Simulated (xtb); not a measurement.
Run report: CH10N2Si3, frequency calculation (part 1 of 2)

System: CH10N2Si3.
Method: GFN1-xTB (xtb 6.7.1).

The geometry was optimised with GFN1-xTB.

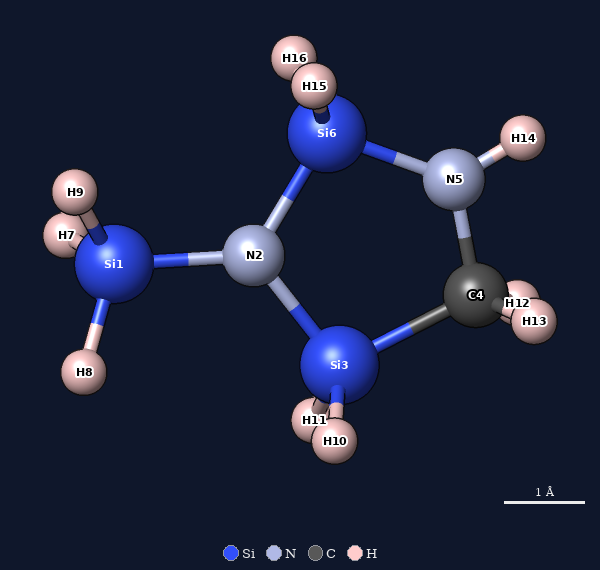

Fig. 1: The input geometry (ball-and-stick view, seen on its broad side; atoms are numbered from 1 in the order of the input). Bond lengths as drawn: C–H 1.10 Å, C–N 1.50 Å, C–Si 1.93 Å, H–N 1.01 Å, H–Si 1.45 Å and N–Si 1.72 to 1.80 Å.

Input file (mol.xyz)
```
16
CH10N2Si3
Si    -0.49454800    -0.95981200     2.27651900
N     -0.14397600    -0.25027400     0.70588700
Si     1.18522500    -0.75129700    -0.35448300
C      0.87236500     0.35510500    -1.89971600
N     -0.32829100     1.18905500    -1.56792400
Si    -1.13759900     1.03418900    -0.06041000
H     -1.54642100    -1.95740900     2.16811500
H      0.70533200    -1.59840300     2.79180000
H     -0.92715800     0.07588300     3.19887800
H      2.47828800    -0.48034900     0.25424200
H      1.12293200    -2.16829600    -0.67793400
H      0.65785100    -0.19364200    -2.83140200
H      1.69820000     1.03704100    -2.16044400
H     -0.54188000     1.80137400    -2.34288900
H     -1.08449200     2.25553200     0.72023900
H     -2.51583900     0.61129400    -0.22045700
```

File input.inp
```
$symmetry
   desy=0.0001
$end
```

Run on 1 thread of Intel Xeon @ 2.50GHz (Skylake/Cascade Lake), 189 GiB of memory available, shared host.

Command:
```bash
xtb mol.xyz --hess --gfn 1 -I input.inp -P 1 | tee run.log
```

Output
```
* xtb version 6.7.1
   ID    Z sym.   atoms
    1   14 Si     1, 3, 6
    2    7 N      2, 5
    3    6 C      4
    4    1 H      7-16

           -------------------------------------------------
          |                Calculation Setup                |
           -------------------------------------------------

          program call               : xtb mol.xyz --hess --gfn 1 -I input.inp -P 1
          coordinate file            : mol.xyz
          omp threads                :                     1

molecular fragmentation (1/2 indicates fragments):
1111111111211112
# atoms in fragment 1/2:    14     2
 fragment masses (1/2) :      132.34        2.02
CMA distance (Bohr)    :   2.207
constraining FC (au)   :  0.0500

           -------------------------------------------------
          |                 G F N 1 - x T B                 |
           -------------------------------------------------

      * Hamiltonian:
        H0-scaling (s, p, d)           1.850000    2.250000    2.000000
        zeta-weighting                 0.000000
      * Dispersion:
        s8                             2.400000
        a1                             0.630000
        a2                             5.000000
        s9                             0.000000
      * Repulsion:
        kExp                           1.500000
        rExp                           1.000000
      * Coulomb:
        alpha                          2.000000
        third order                    atomic
        anisotropic                    false
      * Halogen bond correction:
        rad-scale                      1.300000
        damping                        0.440000

          ...................................................
          :                      SETUP                      :
          :.................................................:
          :  # basis functions                  62          :
          :  # atomic orbitals                  59          :
          :  # shells                           35          :
          :  # electrons                        36          :
          :  # halogen bonds                     0          :
          :  max. iterations                   250          :
          :  Hamiltonian                  GFN1-xTB          :
          :  restarted?                      false          :
          :  GBSA solvation                  false          :
          :  PC potential                    false          :
          :  electronic temp.          300.0000000     K    :
          :  accuracy                    1.0000000          :
          :  -> integral cutoff          0.2500000E+02      :
          :  -> integral neglect         0.1000000E-07      :
          :  -> SCF convergence          0.1000000E-05 Eh   :
          :  -> wf. convergence          0.2000000E-04 e    :
          :  Broyden damping             0.4000000          :
          :  net charge                          0          :
          :  unpaired electrons                  0          :
          ...................................................

 iter      E             dE          RMSdq      gap      omega  full diag
   1    -19.7222097 -0.197222E+02  0.691E+00    4.76       0.0  T
   2    -19.7568995 -0.346898E-01  0.411E+00    5.35       1.0  T
   3    -19.7544567  0.244277E-02  0.647E-01    5.19       1.0  T
   4    -19.7592175 -0.476073E-02  0.215E-01    5.36       1.0  T
   5    -19.7596558 -0.438378E-03  0.407E-02    5.34       1.0  T
   6    -19.7596667 -0.108663E-04  0.192E-02    5.32       1.3  T
   7    -19.7596699 -0.315532E-05  0.527E-03    5.32       4.7  T
   8    -19.7596702 -0.361129E-06  0.943E-04    5.32      26.5  T
   9    -19.7596702 -0.783356E-09  0.615E-04    5.32      40.6  T
  10    -19.7596702 -0.504567E-08  0.843E-05    5.32     296.5  T
  11    -19.7596702 -0.674092E-10  0.439E-05    5.32     569.9  T

   *** convergence criteria satisfied after 11 iterations ***

         #    Occupation            Energy/Eh            Energy/eV
      -------------------------------------------------------------
         1        2.0000           -0.7296178             -19.8539
       ...           ...                  ...                  ...
        12        2.0000           -0.4567636             -12.4292
        13        2.0000           -0.4502745             -12.2526
        14        2.0000           -0.4474839             -12.1767
        15        2.0000           -0.4340919             -11.8122
        16        2.0000           -0.4232016             -11.5159
        17        2.0000           -0.4052822             -11.0283
        18        2.0000           -0.3878668             -10.5544 (HOMO)
        19                         -0.1922165              -5.2305 (LUMO)
        20                         -0.1866303              -5.0785
        21                         -0.1694334              -4.6105
        22                         -0.1639651              -4.4617
        23                         -0.1552302              -4.2240
       ...                                ...                  ...
        59                          1.8910319              51.4576
      -------------------------------------------------------------
                  HL-Gap            0.1956503 Eh            5.3239 eV
             Fermi-level           -0.2900416 Eh           -7.8924 eV

 SCC (total)                   0 d,  0 h,  0 min,  0.121 sec
 SCC setup                      ...        0 min,  0.000 sec (  0.194%)
 Dispersion                     ...        0 min,  0.000 sec (  0.111%)
 classical contributions        ...        0 min,  0.000 sec (  0.040%)
 integral evaluation            ...        0 min,  0.012 sec (  9.630%)
 iterations                     ...        0 min,  0.033 sec ( 26.965%)
 molecular gradient             ...        0 min,  0.076 sec ( 62.679%)
 printout                       ...        0 min,  0.000 sec (  0.358%)

         :::::::::::::::::::::::::::::::::::::::::::::::::::::
         ::                     SUMMARY                     ::
         :::::::::::::::::::::::::::::::::::::::::::::::::::::
         :: total energy             -19.587062092827 Eh    ::
         :: gradient norm              0.000068535501 Eh/a0 ::
         :: HOMO-LUMO gap              5.323916848594 eV    ::
         ::.................................................::
         :: SCC energy               -19.759670237071 Eh    ::
         :: -> electrostatic           0.036743283780 Eh    ::
         :: repulsion energy           0.180276204179 Eh    ::
         :: dispersion energy         -0.007668059935 Eh    ::
         :: halogen bond corr.         0.000000000000 Eh    ::
         :: add. restraining           0.000000000000 Eh    ::
         :: total charge               0.000000000000 e     ::
         :::::::::::::::::::::::::::::::::::::::::::::::::::::

           -------------------------------------------------
          |                Numerical Hessian                |
           -------------------------------------------------
step length          :   0.00500
SCC accuracy         :   0.30000
Hessian scale factor :   1.00000
frozen atoms in %    :   0.00000    0
RMS gradient         :   0.00007
estimated CPU  time      0.09 min

writing file <hessian>.

 projected vibrational frequencies (cm⁻¹)
eigval :       -0.00    -0.00    -0.00     0.00     0.00     0.00
eigval :      -10.11    39.61    89.37   113.37   181.55   243.65
eigval :      391.72   448.90   453.45   515.68   547.08   566.63
eigval :      571.62   578.07   598.22   650.42   705.86   719.73
eigval :      734.91   782.53   807.18   847.17   858.45   873.09
eigval :      888.21   895.78   914.34  1039.93  1136.20  1151.47
eigval :     1327.86  1462.85  2172.26  2185.86  2186.57  2192.90
eigval :     2196.62  2202.99  2213.27  2912.37  2917.60  3463.10
           -------------------------------------------------
          |                Property Printout                |
           -------------------------------------------------

    * Orbital Energies and Occupations

         #    Occupation            Energy/Eh            Energy/eV
      -------------------------------------------------------------
         1        2.0000           -0.7296174             -19.8539
       ...           ...                  ...                  ...
         6        2.0000           -0.5678286             -15.4514
         7        2.0000           -0.5270909             -14.3429
         8        2.0000           -0.5165796             -14.0568
         9        2.0000           -0.4711124             -12.8196
        10        2.0000           -0.4669660             -12.7068
        11        2.0000           -0.4613512             -12.5540
        12        2.0000           -0.4567635             -12.4292
        13        2.0000           -0.4502746             -12.2526
        14        2.0000           -0.4474839             -12.1767
        15        2.0000           -0.4340918             -11.8122
        16        2.0000           -0.4232013             -11.5159
        17        2.0000           -0.4052820             -11.0283
        18        2.0000           -0.3878664             -10.5544 (HOMO)
        19                         -0.1922167              -5.2305 (LUMO)
        20                         -0.1866303              -5.0785
        21                         -0.1694338              -4.6105
        22                         -0.1639654              -4.4617
        23                         -0.1552305              -4.2240
        24                         -0.1481828              -4.0323
        25                         -0.1291427              -3.5142
        26                         -0.1140543              -3.1036
        27                         -0.0853704              -2.3230
        28                         -0.0666758              -1.8143
        29                         -0.0628588              -1.7105
       ...                                ...                  ...
        59                          1.8910318              51.4576
      -------------------------------------------------------------
                  HL-Gap            0.1956497 Eh            5.3239 eV
             Fermi-level           -0.2900416 Eh           -7.8924 eV

  Mulliken/CM5 charges         n(s)   n(p)   n(d)
     1Si    0.31351  0.08915   1.226  1.817  0.644
     2N    -0.37310 -0.49904   1.477  3.896  0.000
     3Si    0.34091  0.16307   1.229  1.735  0.695
     4C    -0.00080 -0.01190   1.011  2.989  0.000
     5N    -0.40471 -0.71154   1.437  3.968  0.000
     6Si    0.39089  0.27625   1.139  1.652  0.818
     7H    -0.07774  0.01186   1.078  0.000  0.000
     8H    -0.07649  0.01382   1.076  0.000  0.000
     9H    -0.07615  0.01408   1.076  0.000  0.000
    10H    -0.07031  0.01991   1.070  0.000  0.000
    11H    -0.07094  0.01917   1.071  0.000  0.000
    12H     0.02133  0.08547   0.979  0.000  0.000
    13H     0.02125  0.08539   0.979  0.000  0.000
    14H     0.19900  0.39393   0.801  0.000  0.000
    15H    -0.06812  0.02542   1.068  0.000  0.000
    16H    -0.06854  0.02495   1.069  0.000  0.000

Wiberg/Mayer (AO) data.
largest (>0.10) Wiberg bond orders for each atom

 ---------------------------------------------------------------------------
     #   Z sym  total        # sym  WBO       # sym  WBO       # sym  WBO
```
